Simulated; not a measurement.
# Structural relaxation of random alloy of the monoclinic HfO2 with Si on Hf sites line, x = 0.1562 (96 atoms)

Wanted: the relaxed structure of random alloy of the monoclinic HfO2 with Si on Hf sites line, x = 0.1562 (96 atoms) and its electronic structure.

Program: an electronic-structure code. Level of theory: Kohn-Sham DFT, PBE, PAW (set soft_2), plane waves. Results are calculated unless marked as measured.

**1. The structure**

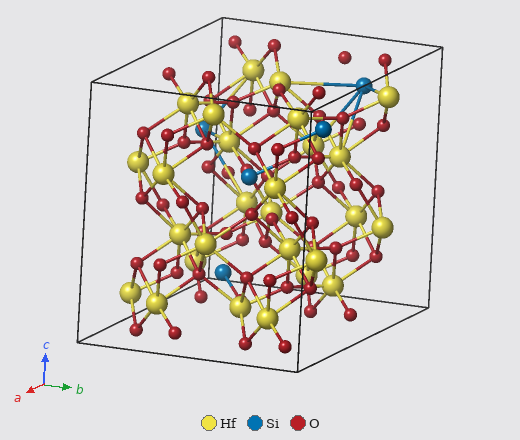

Start, viewed slightly off an axis; hafnium yellow, silicon blue, oxygen red. Bonds to atoms that aren't drawn are left out.

The cell holds 96 atoms: 27 Hf, 5 Si and 64 O. Cell: a = 10.168 Å, b = 10.267 Å, c = 10.524 Å, α = 90.0°, β = 99.6°, γ = 90.0°. It derives from HfO2 (monoclinic HfO2 with Si on Hf sites) and SiO2, repeated 2×2×2. Monoclinic HfO2 with Si on Hf sites: 96 atoms, 5 of 32 Hf sites given to Si at random, cell and internal coordinates interpolated linearly between the end members (Vegard's rule); not relaxed, displaced by a Gaussian of 0.02 Å. Lattice constants are starting values near those of PBE.

Before any run, some limits are plain. The host structure and its lattice constant were typed by rule, without a check against the phase diagram. The levels lack spin–orbit coupling, which is large for the heavy elements here.

**2. Single point at the start**

The forces at the start show how far the geometry lies from a minimum of this functional.

File input.yaml:

```yaml
crystal:
  lattice:
    - [10.16774, 0.0, 0.0]
    - [0.0, 10.26665, 0.0]
    - [-1.75504, 0.0, 10.37644]
  atoms:
    - { symbol: Hf, position: [0.14077, 0.01866, 0.10298] }
    - { symbol: Si, position: [0.35937, 0.27154, 0.14156] }
    - { symbol: Hf, position: [0.36579, 0.47867, 0.39661] }
    - { symbol: Hf, position: [0.13657, 0.233, 0.35003] }
    - { symbol: O, position: [0.03674, 0.16525, 0.17569] }
    - { symbol: O, position: [0.46054, 0.41566, 0.07481] }
    - { symbol: O, position: [0.46272, 0.33514, 0.32438] }
    - { symbol: O, position: [0.03942, 0.08576, 0.42447] }
    - { symbol: O, position: [0.22623, 0.37767, 0.23976] }
    - { symbol: O, position: [0.27384, 0.12848, 0.01102] }
    - { symbol: O, position: [0.27391, 0.12023, 0.25868] }
    - { symbol: O, position: [0.22283, 0.36969, 0.48998] }
    - { symbol: Si, position: [0.1361, 0.02031, 0.6072] }
    - { symbol: Hf, position: [0.36341, 0.26948, 0.64429] }
    - { symbol: Hf, position: [0.3608, 0.48345, 0.8961] }
    - { symbol: Hf, position: [0.1372, 0.23052, 0.85805] }
    - { symbol: O, position: [0.03734, 0.1672, 0.67408] }
    - { symbol: O, position: [0.46219, 0.41377, 0.57583] }
    - { symbol: O, position: [0.46287, 0.33514, 0.82812] }
    - { symbol: O, position: [0.03913, 0.08456, 0.92521] }
    - { symbol: O, position: [0.22319, 0.38144, 0.74099] }
    - { symbol: O, position: [0.27489, 0.12995, 0.50985] }
    - { symbol: O, position: [0.27845, 0.12396, 0.76421] }
    - { symbol: O, position: [0.22159, 0.36819, 0.98903] }
    - { symbol: Hf, position: [0.13817, 0.52156, 0.10461] }
    - { symbol: Hf, position: [0.35855, 0.76925, 0.1476] }
    - { symbol: Hf, position: [0.36263, 0.98163, 0.39557] }
    - { symbol: Hf, position: [0.13749, 0.73051, 0.35479] }
    - { symbol: O, position: [0.03717, 0.66623, 0.17221] }
    - { symbol: O, position: [0.46412, 0.91624, 0.07868] }
    - { symbol: O, position: [0.46523, 0.83436, 0.32578] }
    - { symbol: O, position: [0.03577, 0.58482, 0.42365] }
    - { symbol: O, position: [0.22362, 0.87908, 0.2388] }
    - { symbol: O, position: [0.27728, 0.62813, 0.01236] }
    - { symbol: O, position: [0.27593, 0.62216, 0.25789] }
    - { symbol: O, position: [0.22452, 0.87244, 0.48816] }
    - { symbol: Hf, position: [0.13677, 0.51991, 0.60135] }
    - { symbol: Hf, position: [0.36258, 0.7715, 0.64434] }
    - { symbol: Hf, position: [0.36293, 0.97759, 0.89593] }
    - { symbol: Si, position: [0.13471, 0.73233, 0.85479] }
    - { symbol: O, position: [0.03738, 0.66449, 0.67596] }
    - { symbol: O, position: [0.46728, 0.91238, 0.57888] }
    - { symbol: O, position: [0.4658, 0.83466, 0.82419] }
    - { symbol: O, position: [0.0385, 0.58365, 0.92234] }
    - { symbol: O, position: [0.22234, 0.88007, 0.74153] }
    - { symbol: O, position: [0.27389, 0.63001, 0.50779] }
    - { symbol: O, position: [0.27702, 0.62109, 0.75964] }
    - { symbol: O, position: [0.22455, 0.87269, 0.99145] }
    - { symbol: Hf, position: [0.63882, 0.02012, 0.10415] }
    - { symbol: Hf, position: [0.86369, 0.2703, 0.14732] }
    - { symbol: Hf, position: [0.86199, 0.47541, 0.398] }
    - { symbol: Hf, position: [0.64202, 0.23101, 0.35381] }
    - { symbol: O, position: [0.53674, 0.16577, 0.17353] }
    - { symbol: O, position: [0.96046, 0.41499, 0.07458] }
    - { symbol: O, position: [0.96365, 0.33342, 0.32745] }
    - { symbol: O, position: [0.53673, 0.08592, 0.42391] }
    - { symbol: O, position: [0.72859, 0.37531, 0.23875] }
    - { symbol: O, position: [0.77719, 0.13393, 0.00952] }
    - { symbol: O, position: [0.77603, 0.12056, 0.26257] }
    - { symbol: O, position: [0.72383, 0.37232, 0.48938] }
    - { symbol: Hf, position: [0.63541, 0.02046, 0.60497] }
    - { symbol: Hf, position: [0.86459, 0.26963, 0.64481] }
    - { symbol: Hf, position: [0.86345, 0.48062, 0.89654] }
    - { symbol: Hf, position: [0.63773, 0.23241, 0.85471] }
    - { symbol: O, position: [0.54097, 0.16816, 0.67477] }
    - { symbol: O, position: [0.95994, 0.41717, 0.57731] }
    - { symbol: O, position: [0.96446, 0.33603, 0.82573] }
    - { symbol: O, position: [0.53927, 0.0829, 0.92727] }
    - { symbol: O, position: [0.72133, 0.37557, 0.73682] }
    - { symbol: O, position: [0.7744, 0.12682, 0.51377] }
    - { symbol: O, position: [0.77523, 0.11838, 0.76215] }
    - { symbol: O, position: [0.72364, 0.36859, 0.99169] }
    - { symbol: Hf, position: [0.63944, 0.519, 0.10671] }
    - { symbol: Hf, position: [0.86267, 0.773, 0.14697] }
    - { symbol: Hf, position: [0.86491, 0.98036, 0.39365] }
    - { symbol: Hf, position: [0.6425, 0.72909, 0.35362] }
    - { symbol: O, position: [0.5357, 0.6656, 0.17397] }
    - { symbol: O, position: [0.96399, 0.91729, 0.07995] }
    [... 12 atom lines left out ...]
    - { symbol: O, position: [0.9649, 0.83701, 0.82796] }
    - { symbol: O, position: [0.53845, 0.58229, 0.92183] }
    - { symbol: O, position: [0.72158, 0.8814, 0.73951] }
    - { symbol: O, position: [0.77811, 0.62748, 0.50916] }
    - { symbol: O, position: [0.77571, 0.6228, 0.76012] }
    - { symbol: O, position: [0.72497, 0.87103, 0.99034] }
kpoints:
  mp_grid: { grid: [2, 2, 2] }
hamiltonian:
  xc: pbe
scf:
  occupations: { method: fermi_dirac, width: 0.025 }
output:
  forces: true
```

The run is started by

```
dft run input.yaml --threads 5 --pin off --max-ram 81920MiB --backend cuda --events-out ev --progress --plain --runs-dir out
```

Numbers of over 12 decimals in the logs are rounded to 6 here.

Log:

```text
Engine: dft, x86_64-unknown-linux-gnu
Pseudopotentials: kind: paw
Pseudopotential: Hf, paw, valence charge 26, recommended cutoff 420 eV (normal), Hf.paw
Pseudopotential: Si, paw, valence charge 4, recommended cutoff 420 eV (normal), Si.paw
Pseudopotential: O, paw, valence charge 6, recommended cutoff 420 eV (normal), O.paw
[... 5 lines on functional and potentials left out ...]
concurrent solve slots: 4 of 5 are kept, ahead of what memory takes: no pass of the eigensolver takes more rounds on 4
device memory: the entry about to start is reckoned to put 17.6 GiB on a device that reports 71.2 GiB free
GPU FFT provider: cuFFT
GPU libraries: cuBLAS 13.8.2, cuFFT 12.4.0, cuSOLVER 12.3.4
Crystal: 96 atoms, lattice volume = 1083.182 Å³
Basis set: ecut = 420 eV, 21183 PW (Γ), exchange–correlation on 144×144×144 points (8 copies of the dense FFT grid, shifted against one another)
Bands: 649, of which v1, the nominal top of the filled ones, is band 553 counted from 1 (552 counted from 0)
Symmetry: 1 space group operations
Space group: P1 (ITA 1), of the structure as read, at distance tolerance 1.0e-4 Å
k-points: 8
[... 7 lines on functional and potentials left out ...]
Initial density: superposition of atomic densities (neutral atoms: chi_scale 0, normalization atom), corrected by the library's trained network
Initial wavefunctions: pseudopotential atomic-orbital guess
GPU buffer pool allocated for 373248 grid points (all kernels)
GPU transforms: local potential and band sums: pruned to the plane-wave sphere, on 72×72×72
Functional: x = pbe(κ = 0.804, μ = 0.219515), c = pbe(β = 0.066725)
SCF iter   1: F=—  HF=-464111.874382 eV  |F-HF|=—  |Δ(HF+E_count)|=         —  Δρ=4.69e-3  dr2=3.48e-1  ethr=1.77e-3  ⟨swp⟩=6.0  Hψ=15937  notcnv=0  defer=654
preconditioner: auto → Resta (q_TF=auto, 2.738 Å⁻¹)  ε∞=5.5  [insulator: Δε(μ)=2.321 eV  Ē_g=17.272 eV  σ=0.025 eV  W_gap=1.00  n_scr=382 (ndim 8)  ℏωp=36.6 eV  f_vac=0.066  D(μ)=0.00/eV (n_scr^D=0)  ε∞_Penn≈5.5]
SCF iter   2: F=—  HF=-464111.821320 eV  |F-HF|=—  |Δ(HF+E_count)|=   5.31e-2  Δρ=2.43e-3  dr2=7.82e-2  ethr=3.14e-5  ⟨swp⟩=2.0  Hψ=9472  notcnv=0  defer=728
SCF iter   3: F=—  HF=-464111.816815 eV  |F-HF|=—  |Δ(HF+E_count)|=   4.51e-3  Δρ=1.06e-3  dr2=1.64e-2  ethr=7.07e-6  ⟨swp⟩=2.0  Hψ=8049  notcnv=0  defer=664
automatic band count: iteration 3 solves 641 bands in place of 649: the levels show a gap, and the empty bands left out lie too high to hold charge; the band table lists the bands solved (type scf.n_extra_bands for more)
SCF iter   4: F=—  HF=-464111.818850 eV  |F-HF|=—  |Δ(HF+E_count)|=   2.03e-3  Δρ=3.14e-4  dr2=1.19e-3  ethr=1.48e-6  ⟨swp⟩=2.0  Hψ=8063  notcnv=0  defer=664
SCF iter   5: F=—  HF=-464111.808711 eV  |F-HF|=—  |Δ(HF+E_count)|=   1.01e-2  Δρ=1.86e-4  dr2=3.38e-4  ethr=1.07e-7  ⟨swp⟩=2.0  Hψ=8024  notcnv=0  defer=664
SCF iter   6: F=—  HF=-464111.808601 eV  |F-HF|=—  |Δ(HF+E_count)|=   1.10e-4  Δρ=5.29e-5  dr2=2.73e-5  ethr=3.06e-8  ⟨swp⟩=2.0  Hψ=8872  notcnv=0  defer=664
SCF iter   7: F=—  HF=-464111.816426 eV  |F-HF|=—  |Δ(HF+E_count)|=   7.82e-3  Δρ=2.61e-5  dr2=6.89e-6  ethr=2.47e-9  ⟨swp⟩=2.0  Hψ=8888  notcnv=0  defer=664
SCF iter   8: F=—  HF=-464111.816428 eV  |F-HF|=—  |Δ(HF+E_count)|=   1.84e-6  Δρ=1.16e-5  dr2=1.46e-6  ethr=6.23e-10  ⟨swp⟩=2.0  Hψ=8024  notcnv=0  defer=664
SCF iter   9: F=—  HF=-464111.816428 eV  |F-HF|=—  |Δ(HF+E_count)|=   3.13e-7  Δρ=4.40e-6  dr2=2.25e-7  ethr=1.32e-10  ⟨swp⟩=2.0  Hψ=8872  notcnv=0  defer=664
SCF iter  10: F=-464111.816428 eV  HF=-464111.816428 eV  |F-HF|=1.62e-8  |Δ(HF+E_count)|=   4.43e-8  Δρ=2.47e-6  dr2=6.38e-8  ethr=9.04e-12  ⟨swp⟩=4.0  Hψ=17833  notcnv=0
SCF 1 converged in 10 iterations: F = -464111.816428 eV  dr2 = 6.38e-8
  greatest PAW one-centre occupation: 0.999 electrons in one spin orbital (limit 2), on the Hf atom at site 3 (counted from 0), in its partial waves of l = 0
SCF converged after 10 iterations
Free energy (F): -464111.816428 eV
Harris-Foulkes:  -464111.816428 eV  (|F-HF|=1.62e-8)
Internal energy: -464111.816428 eV  (E = F + TS)
E sigma→0 (E₀):  -464111.816428 eV
Fermi energy:    14.234386 eV
--- Per-component energies (eV) ---
  E_band       = -388.479703
  E_kinetic    = 22841.023304
  E_local      = -183502.525400  (includes V_loc(G=0)·N_el)
  E_nonlocal   = -30376.202359
  E_hartree    = 83985.596975
  E_xc         = -13109.305107
  E_vxc        = -13463.631541  (∫ρ·V_xc dr)
  E_paw        = -199730.152835  (= ΣΔE_a)
  E_vpaw       = 36141.488131  (= ΣTr[D̂ρ^β])
  E_aug_tail   = 0.158365  (compensation charges beyond the density's cutoff)
  E_ewald      = -144220.409372
  E_smearing   = -0.000000  (= −TS)
  E_closure    = 0.000000  (closes the sum)
  Σ components = -464111.816428   (vs F -464111.816428, Δ=0.00e0)
--- Forces (eV/Å), atoms counted from 1 ---
  atom   1  Hf    -0.58110356     0.62334960     0.76641299
  atom   2  Si     1.75611905     0.55064811     1.10507484
  atom   3  Hf    -1.04187444     0.08912314    -0.64937359
  atom   4  Hf     0.95278507    -0.68044605     0.91751669
  atom   5  O     -0.44131923    -0.09714317    -0.56330962
  atom   6  O     -1.39466637    -2.13707386     1.50148604
  atom   7  O      0.17931755    -1.11250812    -1.60658813
  atom   8  O     -0.15577494    -1.10512388     1.58390498
  atom   9  O      0.79273254    -0.64653348    -1.29541590
  atom  10  O      1.19472441     1.69680539     1.40179448
  atom  11  O      1.16389443     0.89346470    -0.67662229
  atom  12  O      0.20912365     0.44974784    -0.10403530
  atom  13  Si    -1.82876252     0.70335653    -1.20815564
  atom  14  Hf    -0.93605243    -0.20690201     0.93069862
[...]
atom  95  O     -0.41460427    -0.59537663    -0.56669795
  atom  96  O      1.11566823     1.13082541    -0.96501922
  max |Σ_I F_I| component: 1.21e-4 eV/Å
```

It took 4.5 s on 1 × NVIDIA H100 80GB HBM3 with 5 threads of AMD EPYC 7R13 (Zen 3), shared host; peak memory 1.4 GiB.

That memory is the host's; the program planned up to 17.6 GiB on the GPU.

Read from the output:

```yaml
free_energy: -464111.8164 eV
free_energy_per_atom: -4834.4981 eV/atom
scf_cycles: 10
r_m_s_force_component: 0.8961 eV/Å
longest_force: 3.579 eV/Å
fermi_energy: 14.23 eV
```

The r.m.s. force component of 0.90 eV/Å sets the starting point.

Length of the force by element:

```
element  coordination  atoms  mean length of the force (eV/Å)  spread  least  most
     Hf           all     27                            0.959   0.377  0.160  1.84
      O           all     64                             1.39   0.957  0.103  3.58
     Si           all      5                             1.98   0.301   1.55  2.30
```

[end of part 1 of 4]

[Logs are printed without paths, hosts, clocks, repeated set-up lines and the standing remarks that a program may print on its own settings, such as how far it seeks lower states.]

[Hosts, paths, dates, database ids (printed as entryN), source tags and the programs' standing remarks are cut or masked in the printed files.]
